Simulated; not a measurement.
# Emission and its phonon sideband, S = 39.1

A model of a colour centre with displaced harmonic modes; the modes are chosen for illustration and stand for no material. The left panel shows three vibrations and how strongly an electronic transition excites each, the right one the spectrum that follows at 300 K. The transition without any vibration lies at 1.524 eV (dashed).

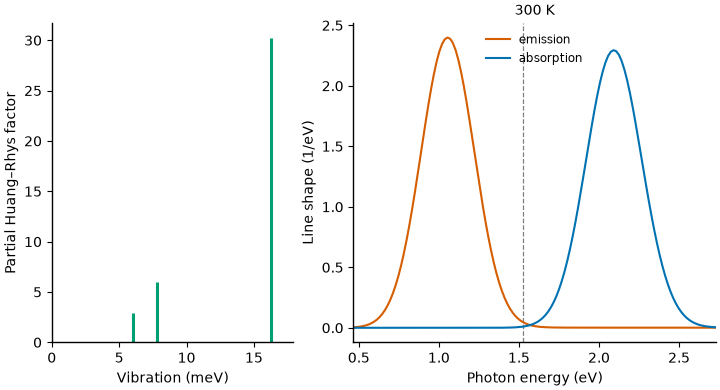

The Huang–Rhys factors add up to 39.13, the mean number of quanta that the transition leaves behind at low temperature. The mode at 16.3 meV carries the largest part of the relaxation energy, which is 0.56 eV in all. At absolute zero the zero-phonon line has a share exp(−39.13) = 1.0 × 10⁻¹⁷ of the line shape, before the factor of the photon energy that emission and absorption add, so the spectrum is all sideband. Emission peaks at 1.054 eV and absorption at 2.091 eV, on either side of the zero-phonon line.

Values given without a source come from calculations.

Measured cost: 0.43 s on 1 thread of AMD EPYC 7R43 (Zen 3), shared host (sum-sidebands (post-processing)).
